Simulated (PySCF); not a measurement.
Geometry relaxation of C₂H₉FSi₂

The run: geometry relaxation of C₂H₉FSi₂. Method and program: PBE0-D3(BJ)/def2-SVP geometry optimisation, gas phase (PySCF 2.14.0).

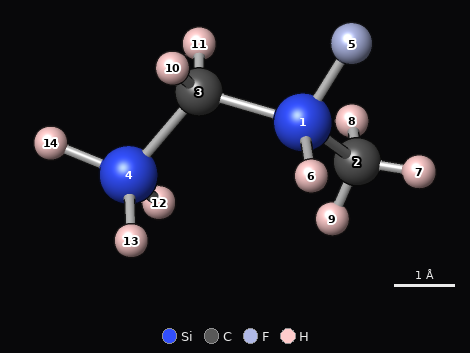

Figure 1. The structure as given in the input (ball-and-stick view, seen at a tilt; atoms are numbered from 1 in the order of the input). Bond lengths as drawn: C–H 1.07 to 1.11 Å, C–Si 1.86 to 1.94 Å, F–Si 1.62 Å and H–Si 1.42 to 1.47 Å.

### The input
```
{"job": {"xc": "PBE0", "basis": "def2-SVP", "d3": "d3bj", "grid": 2, "kind": "geom", "shake": 0.01}, "charge": 0, "multiplicity": 1}
Si    -0.772190    -0.493347     0.878463
C     -1.794400     0.928634     0.084163
C      0.617301    -1.045237    -0.233964
Si     1.970096     0.280062    -0.645618
F     -1.809389    -1.732229     1.035294
H     -0.390130    -0.178349     2.243753
H     -2.668796     1.152388     0.669174
H     -2.097370     0.679111    -0.923276
H     -1.204451     1.849411     0.037501
H      1.132341    -1.883680     0.273166
H      0.222990    -1.442835    -1.148321
H      1.330433     1.349186    -1.426987
H      2.454941     0.851977     0.584879
H      3.002148    -0.329699    -1.413818
```

The first line tells a small driver script what to run in PySCF; the rest is the geometry in Å.

Launch command:
```bash
OMP_NUM_THREADS=1 python <driver script> task.json out
```

### What the program printed
```
step   0  E = -759.77402566  max force = 0.041705
step   1  E = -759.78157618  max force = 0.008124
step   2  E = -759.78235575  max force = 0.003562
step   3  E = -759.78246430  max force = 0.000561
step   4  E = -759.78249324  max force = 0.000662
step   5  E = -759.78251948  max force = 0.000874
step   6  E = -759.78253692  max force = 0.000637
step   7  E = -759.78255670  max force = 0.000493
step   8  E = -759.78257148  max force = 0.000630
step   9  E = -759.78257973  max force = 0.000549
step  10  E = -759.78258262  max force = 0.000183
optimisation converged
```

### Trajectory as extended XYZ (Å, eV, eV/Å), 11 frames, from step=0 to step=10
```
14
Properties=species:S:1:pos:R:3:forces:R:3 step=0 energy=-20674.50430
Si   -0.7722   -0.4934    0.8785   -0.9710   0.7538  -1.3346
C    -1.7944    0.9286    0.0842    1.4220  -0.6273   0.6170
C     0.6173   -1.0452   -0.2340    1.1935   0.7829   1.1280
Si    1.9701    0.2801   -0.6456   -2.1446  -0.7073   0.2372
F    -1.8094   -1.7322    1.0353   -0.2513  -0.4624   0.0242
H    -0.3901   -0.1784    2.2437    0.4594   0.2587   0.6255
H    -2.6688    1.1524    0.6692   -0.7664   0.0613   0.5045
H    -2.0974    0.6791   -0.9233   -0.1880  -0.2358  -0.6255
H    -1.2045    1.8494    0.0375    0.2045   0.2079  -0.0571
H     1.1323   -1.8837    0.2732   -0.0048   0.0362  -0.0345
H     0.2230   -1.4428   -1.1483   -0.4932  -0.3094  -0.9616
H     1.3304    1.3492   -1.4270   -0.1100   0.3842  -0.2925
H     2.4549    0.8520    0.5849    0.5055   0.3975   0.8825
H     3.0021   -0.3297   -1.4138    1.1442  -0.5402  -0.7133
14
Properties=species:S:1:pos:R:3:forces:R:3 step=1 energy=-20674.70976
Si   -0.9462   -0.4283    0.7424    0.4178  -0.0236   0.2663
C    -1.7157    0.9674   -0.2149   -0.2671  -0.0002  -0.0683
C     0.6206   -1.0871   -0.0283   -0.2651  -0.0077  -0.3930
Si    1.9582    0.1845   -0.3812   -0.0798   0.0805  -0.0100
F    -2.0167   -1.6605    0.8497    0.0114   0.1352  -0.0050
H    -0.5893    0.0048    2.1277   -0.2180  -0.0043   0.0442
H    -2.6547    1.2732    0.2777    0.0390  -0.0133  -0.0623
H    -1.9579    0.6765   -1.2513    0.0301  -0.0119   0.0742
H    -1.0629    1.8531   -0.2568    0.0691  -0.0536   0.0413
H     1.0399   -1.8941    0.5917   -0.0079  -0.0272   0.0894
H     0.3225   -1.5477   -0.9909    0.1364   0.0126   0.0242
H     1.4125    1.2973   -1.2219    0.0073  -0.0207   0.0146
H     2.4899    0.7736    0.8810   -0.0195   0.0387   0.0892
H     3.0969   -0.4262   -1.1107    0.1465  -0.1045  -0.1049
14
Properties=species:S:1:pos:R:3:forces:R:3 step=2 energy=-20674.73097
Si   -0.9369   -0.4181    0.7563    0.1831  -0.0026   0.0784
C    -1.7266    0.9621   -0.2071   -0.1021   0.0254  -0.0096
C     0.6180   -1.0770   -0.0447   -0.1355   0.0135  -0.1418
Si    1.9718    0.1822   -0.3912    0.0369   0.0067   0.0184
F    -2.0132   -1.6427    0.8568   -0.0184  -0.0144   0.0156
H    -0.6296    0.0146    2.1528   -0.0527  -0.0167  -0.0054
H    -2.6721    1.2619    0.2723    0.0155   0.0002  -0.0168
H    -1.9535    0.6613   -1.2420    0.0289  -0.0158   0.0061
H    -1.0729    1.8471   -0.2430    0.0247   0.0025  -0.0027
H     1.0315   -1.8860    0.5806    0.0097  -0.0002   0.0267
H     0.3309   -1.5371   -1.0088    0.0213   0.0142   0.0272
H     1.4433    1.2986   -1.2354    0.0017  -0.0061  -0.0019
H     2.4902    0.7675    0.8834   -0.0180   0.0105   0.0079
H     3.1164   -0.4481   -1.1158    0.0047  -0.0172  -0.0023
14
Properties=species:S:1:pos:R:3:forces:R:3 step=3 energy=-20674.73393
Si   -0.9314   -0.4135    0.7632    0.0111   0.0186  -0.0015
C    -1.7313    0.9612   -0.2045   -0.0087   0.0076   0.0232
C     0.6120   -1.0700   -0.0557   -0.0197   0.0077  -0.0289
Si    1.9772    0.1808   -0.3932    0.0271  -0.0097   0.0145
F    -2.0068   -1.6393    0.8679   -0.0121  -0.0274   0.0116
H    -0.6364    0.0156    2.1619    0.0093  -0.0031  -0.0015
H    -2.6792    1.2607    0.2685   -0.0003   0.0044  -0.0057
H    -1.9492    0.6504   -1.2379    0.0152  -0.0100  -0.0077
H    -1.0772    1.8466   -0.2438    0.0000   0.0004  -0.0084
H     1.0246   -1.8799    0.5705    0.0103  -0.0006  -0.0042
H     0.3252   -1.5281   -1.0192   -0.0138   0.0081   0.0056
H     1.4623    1.2998   -1.2417    0.0030  -0.0010  -0.0069
H     2.4851    0.7639    0.8874   -0.0107   0.0029  -0.0055
H     3.1222   -0.4617   -1.1093   -0.0107   0.0022   0.0152
14
Properties=species:S:1:pos:R:3:forces:R:3 step=4 energy=-20674.73471
Si   -0.9298   -0.4106    0.7660   -0.0340   0.0056  -0.0070
C    -1.7341    0.9611   -0.2029    0.0103  -0.0005   0.0178
C     0.6073   -1.0661   -0.0633    0.0182   0.0021   0.0085
Si    1.9798    0.1793   -0.3927    0.0046  -0.0082   0.0073
F    -2.0036   -1.6382    0.8777    0.0007  -0.0086   0.0056
H    -0.6306    0.0170    2.1638    0.0197   0.0033  -0.0014
H    -2.6825    1.2629    0.2671   -0.0038   0.0031  -0.0045
H    -1.9485    0.6429   -1.2349    0.0039  -0.0030  -0.0063
H    -1.0796    1.8461   -0.2478   -0.0029   0.0002  -0.0047
H     1.0202   -1.8777    0.5612    0.0043  -0.0053  -0.0138
H     0.3175   -1.5215   -1.0267   -0.0159   0.0074  -0.0037
H     1.4764    1.3000   -1.2460    0.0036  -0.0012  -0.0069
H     2.4784    0.7613    0.8918   -0.0053   0.0024  -0.0034
H     3.1264   -0.4701   -1.0991   -0.0033   0.0028   0.0127
14
Properties=species:S:1:pos:R:3:forces:R:3 step=5 energy=-20674.73543
Si   -0.9284   -0.4065    0.7687   -0.0450  -0.0114  -0.0007
C    -1.7377    0.9617   -0.2009    0.0177  -0.0086   0.0001
C     0.6007   -1.0624   -0.0739    0.0341  -0.0068   0.0318
Si    1.9823    0.1760   -0.3908   -0.0159  -0.0002  -0.0011
F    -2.0005   -1.6355    0.8931    0.0120   0.0148  -0.0004
H    -0.6152    0.0209    2.1635    0.0156   0.0089  -0.0028
H    -2.6857    1.2682    0.2663   -0.0042  -0.0001  -0.0013
H    -1.9509    0.6341   -1.2305   -0.0071   0.0048  -0.0009
H    -1.0821    1.8453   -0.2553   -0.0025   0.0003   0.0021
H     1.0134   -1.8782    0.5455   -0.0051  -0.0110  -0.0178
H     0.3052   -1.5118   -1.0380   -0.0091   0.0092  -0.0102
H     1.4966    1.2980   -1.2530    0.0025  -0.0036  -0.0054
H     2.4654    0.7582    0.8992    0.0002   0.0033   0.0003
H     3.1340   -0.4815   -1.0796    0.0069   0.0003   0.0063
14
Properties=species:S:1:pos:R:3:forces:R:3 step=6 energy=-20674.73590
Si   -0.9275   -0.4031    0.7702   -0.0249  -0.0166   0.0044
C    -1.7395    0.9628   -0.1996    0.0132  -0.0096  -0.0147
C     0.5955   -1.0616   -0.0821    0.0259  -0.0133   0.0328
Si    1.9835    0.1719   -0.3884   -0.0181   0.0056  -0.0037
F    -1.9996   -1.6307    0.9065    0.0122   0.0214  -0.0014
H    -0.5991    0.0265    2.1610    0.0045   0.0100  -0.0024
H    -2.6861    1.2742    0.2672   -0.0021  -0.0019   0.0028
H    -1.9553    0.6295   -1.2270   -0.0101   0.0078   0.0028
H    -1.0821    1.8447   -0.2618   -0.0013   0.0010   0.0059
H     1.0062   -1.8832    0.5310   -0.0096  -0.0123  -0.0150
H     0.2951   -1.5035   -1.0482   -0.0016   0.0113  -0.0109
H     1.5121    1.2926   -1.2603    0.0002  -0.0052  -0.0039
H     2.4519    0.7572    0.9056    0.0020   0.0039   0.0014
H     3.1421   -0.4909   -1.0597    0.0098  -0.0021   0.0019
14
Properties=species:S:1:pos:R:3:forces:R:3 step=7 energy=-20674.73644
Si   -0.9258   -0.3983    0.7714    0.0110  -0.0113   0.0047
C    -1.7398    0.9658   -0.1986    0.0031  -0.0067  -0.0254
C     0.5889   -1.0634   -0.0916    0.0051  -0.0184   0.0225
Si    1.9844    0.1645   -0.3847   -0.0094   0.0088  -0.0034
F    -2.0006   -1.6210    0.9241    0.0048   0.0157   0.0004
H    -0.5778    0.0366    2.1559   -0.0095   0.0078  -0.0006
H    -2.6831    1.2833    0.2708    0.0017  -0.0027   0.0076
H    -1.9628    0.6279   -1.2231   -0.0080   0.0077   0.0053
H    -1.0796    1.8448   -0.2697   -0.0001   0.0017   0.0073
H     0.9945   -1.8948    0.5116   -0.0108  -0.0091  -0.0080
H     0.2828   -1.4927   -1.0618    0.0053   0.0124  -0.0073
H     1.5300    1.2801   -1.2720   -0.0026  -0.0057  -0.0023
H     2.4326    0.7580    0.9129    0.0019   0.0037   0.0007
H     3.1537   -0.5043   -1.0309    0.0074  -0.0040  -0.0016
14
Properties=species:S:1:pos:R:3:forces:R:3 step=8 energy=-20674.73684
Si   -0.9239   -0.3935    0.7718    0.0324   0.0000   0.0008
C    -1.7379    0.9703   -0.1985   -0.0043  -0.0017  -0.0225
C     0.5834   -1.0677   -0.0979   -0.0111  -0.0152   0.0089
Si    1.9850    0.1555   -0.3812    0.0028   0.0066  -0.0015
F    -2.0037   -1.6089    0.9384   -0.0042   0.0028   0.0024
H    -0.5624    0.0479    2.1508   -0.0153   0.0037   0.0014
H    -2.6770    1.2927    0.2761    0.0042  -0.0017   0.0087
H    -1.9697    0.6315   -1.2207   -0.0029   0.0045   0.0046
H    -1.0748    1.8468   -0.2752    0.0005   0.0020   0.0046
H     0.9816   -1.9090    0.4961   -0.0070  -0.0038  -0.0005
H     0.2734   -1.4838   -1.0728    0.0062   0.0093  -0.0025
H     1.5430    1.2631   -1.2845   -0.0033  -0.0043  -0.0010
H     2.4163    0.7602    0.9170    0.0004   0.0023  -0.0008
H     3.1639   -0.5186   -1.0049    0.0018  -0.0043  -0.0026
14
Properties=species:S:1:pos:R:3:forces:R:3 step=9 energy=-20674.73707
Si   -0.9225   -0.3887    0.7715    0.0282   0.0078  -0.0026
C    -1.7343    0.9762   -0.1993   -0.0050   0.0023  -0.0096
C     0.5794   -1.0728   -0.0998   -0.0138  -0.0053  -0.0008
Si    1.9860    0.1461   -0.3794    0.0088   0.0005  -0.0001
F    -2.0083   -1.5972    0.9464   -0.0081  -0.0067   0.0024
H    -0.5565    0.0578    2.1477   -0.0108  -0.0001   0.0020
H    -2.6696    1.3012    0.2813    0.0037   0.0004   0.0053
H    -1.9735    0.6391   -1.2202    0.0011   0.0005   0.0017
H    -1.0689    1.8507   -0.2779    0.0007   0.0014   0.0001
H     0.9701   -1.9212    0.4886   -0.0015   0.0010   0.0037
H     0.2675   -1.4789   -1.0783    0.0021   0.0029   0.0015
H     1.5503    1.2458   -1.2952   -0.0019  -0.0020  -0.0003
H     2.4077    0.7618    0.9170   -0.0009   0.0002  -0.0017
H     3.1698   -0.5333   -0.9883   -0.0028  -0.0033  -0.0016
14
Properties=species:S:1:pos:R:3:forces:R:3 step=10 energy=-20674.73715
Si   -0.9223   -0.3848    0.7714    0.0094   0.0073  -0.0024
C    -1.7308    0.9816   -0.2002   -0.0015   0.0034   0.0019
C     0.5768   -1.0760   -0.0984   -0.0064   0.0033  -0.0035
Si    1.9871    0.1386   -0.3794    0.0063  -0.0037  -0.0003
F    -2.0128   -1.5889    0.9483   -0.0054  -0.0062   0.0007
H    -0.5583    0.0637    2.1474   -0.0026  -0.0013   0.0014
H    -2.6639    1.3081    0.2837    0.0018   0.0020   0.0007
H    -1.9735    0.6463   -1.2207    0.0019  -0.0015  -0.0005
H    -1.0639    1.8550   -0.2787    0.0008   0.0005  -0.0027
H     0.9628   -1.9271    0.4893    0.0017   0.0025   0.0039
H     0.2641   -1.4786   -1.0780   -0.0021  -0.0025   0.0028
H     1.5536    1.2339   -1.3014    0.0002  -0.0005  -0.0002
H     2.4077    0.7606    0.9144   -0.0006  -0.0012  -0.0014
H     3.1706   -0.5458   -0.9834   -0.0035  -0.0021  -0.0004
```

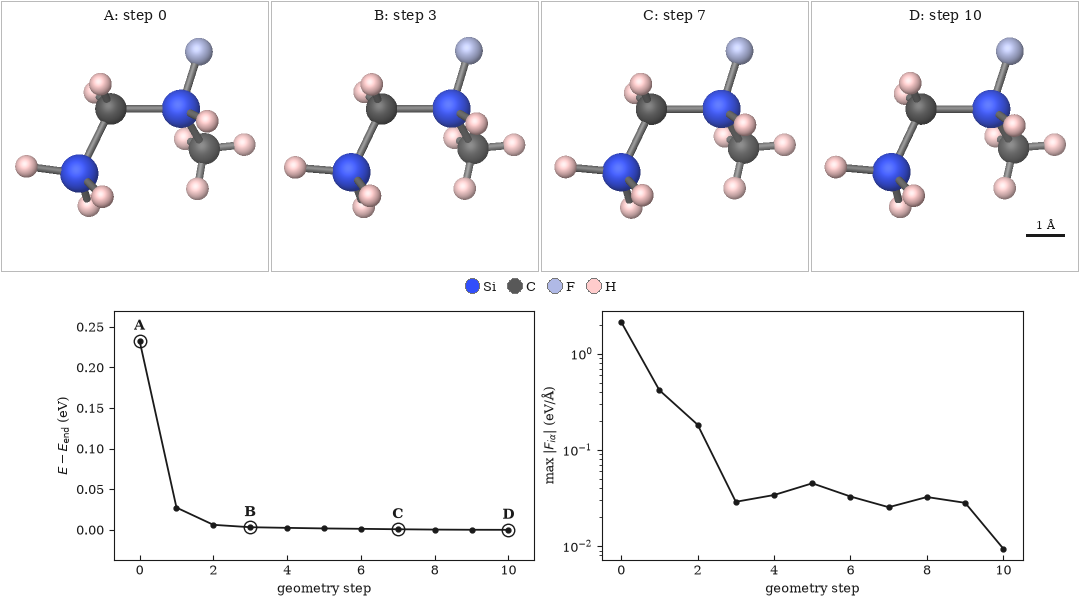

Figure 2. Frames of the relaxation (ball-and-stick view, seen at a tilt) above the curves, on which the letters mark them (steps are counted from 0).

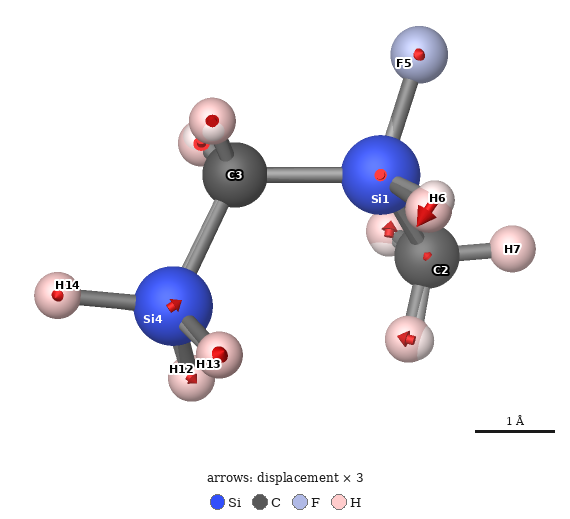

Figure 3. Start (faint) and end (solid) with the displacements as red arrows, magnified 3 times (ball-and-stick view, seen at a tilt). The two geometries are laid on each other by the best rigid fit. The atom that moves furthest after the best rigid fit is H6 (0.14 Å). By element the largest moves are H 0.14 Å, Si 0.07 Å, F 0.05 Å, C 0.03 Å. Among the contacts that change: Si4–H14 1.424 → 1.495 Å, Si1–C2 1.923 → 1.861 Å, C3–Si4 1.938 → 1.882 Å, Si4–H13 1.441 → 1.496 Å. Among the angles that change: C3–Si1–H6 115.4° → 110.2°, H13–Si4–H14 112.8° → 108.5°, C2–Si1–F5 105.3° → 107.9°. After 10 geometry steps the energy has fallen by 0.233 eV. Largest force component: 2.1 eV/Å at the start, 0.0094 eV/Å at the end. (Atoms are counted from 1 in the order of the input.)

### Key numbers

| quantity | value |
| --- | --- |
| outcome | converged |
| total energy | −759.782583 hartree |
| dipole moment | 1.25 D |
| point group | C1 |
| hardware | 1 CPU thread, shared host |
| wall time | 83 s |
| peak memory | 0.68 GiB |

Hardware: one thread of Arm Neoverse V2. The machine was shared with other jobs.
